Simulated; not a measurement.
**GaO4: from a guess to a relaxed structure**

The task: take a trial cell of GaO4 to zero force and stress.

Method: DFT PBE, scalar-relativistic, plane waves, PAW.

## 1. The structure to begin with

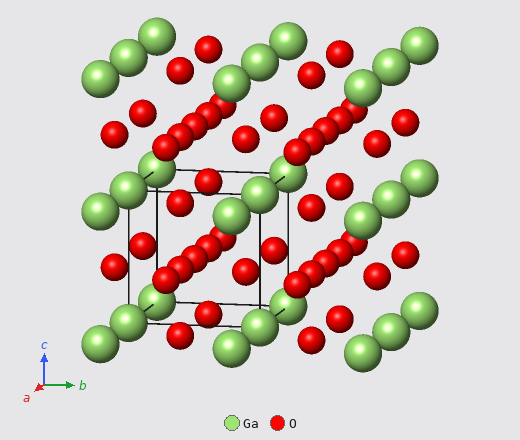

Start, viewed slightly off an axis; gallium green, oxygen red. 2×2×2 cells are drawn. Atoms on the faces are drawn again on the opposite ones.

Structure file:

```
Ga O
1.0
     3.78013    0.00000    0.00000
     0.00000    3.78013    0.00000
     0.00000    0.00000    3.78013
Ga O
1 4
Direct
  0.00000 0.00000 0.00000
  0.00000 0.50000 0.50000
  0.50000 0.00000 0.50000
  0.50000 0.50000 0.00000
  0.50000 0.50000 0.50000
```

A structure generator made this guess: random cell by space group and Wyckoff sites (Pm-3m, No. 221). Its size is a rough estimate.

## 2. The guess as it stands, on a coarse mesh

input.yaml

```yaml
crystal:
  lattice:
    - [3.78013486, 0.0, 0.0]
    - [0.0, 3.78013486, 0.0]
    - [0.0, 0.0, 3.78013486]
  atoms:
    - { symbol: Ga, position: [0.0, 0.0, 0.0] }
    - { symbol: O, position: [0.0, 0.5, 0.5] }
    - { symbol: O, position: [0.5, 0.0, 0.5] }
    - { symbol: O, position: [0.5, 0.5, 0.0] }
    - { symbol: O, position: [0.5, 0.5, 0.5] }
basis:
  ecutwfc: 420
kpoints:
  mp_grid: { grid: [4, 4, 4] }
hamiltonian:
  xc: pbe
scf:
  occupations: { method: gaussian, width: 0.1 }
  lower_state_search: "off"
output:
  forces: true
  stress: true
  eigenvalues: true
```

On the command line:

```console
dft run input.yaml --threads 1 --pin off --max-ram 2560MiB --backend cpu --events-out ev --progress --plain --runs-dir out
```

What it wrote, cut to the lines that bear on the results:

```text
[...]
SCF converged after 8 iterations
Free energy (F): -6038.585801 eV
[...]
E sigma→0 (E₀):  -6038.574110 eV
Entropy (-TS):   -0.023382 eV (-4.676 meV/atom)
Fermi energy:    5.155475 eV
[...]
--- Forces (eV/Å), atoms counted from 1 ---
  atom   1  Ga    -0.00000000     0.00000000     0.00000000
  atom   2  O      0.00000000    -0.00000000    -0.00000000
  atom   3  O      0.00000000    -0.00000000     0.00000000
  atom   4  O      0.00000000    -0.00000000     0.00000000
  atom   5  O      0.00000000    -0.00000000     0.00000000
[...]
--- Stress (GPa, compression-positive) ---
      -14.359635       0.000000       0.000000
        0.000000     -14.359635       0.000000
        0.000000       0.000000     -14.359635
  P = ⅓ Tr σ = -14.3596 GPa (-143.596 kbar)
--- Band table (eV; the first three rows and the last of 10) ---
  k-point 0: bands = ["-15.2422", "-10.5301", "-10.5301", "-8.8843", "-8.8843", "-8.8843", "-8.8501", "-8.8501", "-8.4527", "-1.2203", "-1.2203", "-1.2203", "2.9224", "4.0486", "4.0486", "4.0486", "4.4423", "4.4423", "4.4423", "9.1613", "9.1613", "9.1613", "14.0973", "14.0973"]
[...]
```

It took 0.86 s on 1 thread of Arm Neoverse V2, shared host; peak memory 0.28 GiB.

From the probe: pressure -14.4 GPa, largest force 0.00 eV/Å, gap on this mesh none (metal). A cheap, loose relaxation comes first.

## 3. Spin check on a coarse mesh

input.yaml

```yaml
crystal:
  lattice:
    - [3.78013486, 0.0, 0.0]
    - [0.0, 3.78013486, 0.0]
    - [0.0, 0.0, 3.78013486]
  atoms:
    - { symbol: Ga, position: [0.0, 0.0, 0.0] }
    - { symbol: O, position: [0.0, 0.5, 0.5], spin: 1.0 }
    - { symbol: O, position: [0.5, 0.0, 0.5], spin: 1.0 }
    - { symbol: O, position: [0.5, 0.5, 0.0], spin: 1.0 }
    - { symbol: O, position: [0.5, 0.5, 0.5], spin: 1.0 }
basis:
  ecutwfc: 420
kpoints:
  mp_grid: { grid: [4, 4, 4] }
hamiltonian:
  xc: pbe
scf:
  occupations: { method: gaussian, width: 0.1 }
  lower_state_search: "off"
output:
  forces: true
  stress: true
  eigenvalues: true
  populations: true
magnetization:
  spin_polarized: true
```

On the command line:

```console
dft run input.yaml --threads 1 --pin off --max-ram 2560MiB --backend cpu --events-out ev --progress --plain --runs-dir out
```

What it wrote, cut to the lines that bear on the results:

```text
[...]
SCF converged after 44 iterations
Magnetization: 0.3733 μB (18.6867 up, 18.3133 down)
Absolute magnetization: 0.4194 μB (∫|ρ↑−ρ↓|, with the PAW one-centre terms)
Spin contamination: 0.0010 ħ² per cell (⟨S²⟩ above its minimum at these occupations)
[...]
       -0.000000     -14.262981       0.000000
        0.000000       0.000000     -14.262981
  P = ⅓ Tr σ = -14.2630 GPa (-142.630 kbar)
--- Band table (eV; the first three rows and the last of 20) ---
[... band rows left out ...]
[...]
--- Löwdin populations: 5 sites ---
  site symbol       q [e]    m [muB]
     0     Ga     12.2185    -0.0306
     1      O      6.2691     0.1275
     2      O      6.2691     0.1275
     3      O      6.2691     0.1275
     4      O      5.9039     0.0229
  spilling = 0.001905 (of n_electrons = 37.000000)
```

Run time: 14 s. Hardware: 1 thread of Arm Neoverse V2, shared host; peak memory 0.33 GiB.

By site:

```
atom  moment in the atom's sphere (μB)  Löwdin electrons
 Ga1                             -0.01             12.22
  O2                              0.11              6.27
  O3                              0.11              6.27
  O4                              0.11              6.27
  O5                              0.02              5.90
```

The same cell is solved with trial moments on O. The largest site moment that stays is 0.11 μB and the cell's total 0.37 μB. The workflow keeps spin only above 0.25 μB on a site, so the next run goes without spin, although a moment survived, so a magnetic state may lie a little lower.

[end of part 1 of 4]
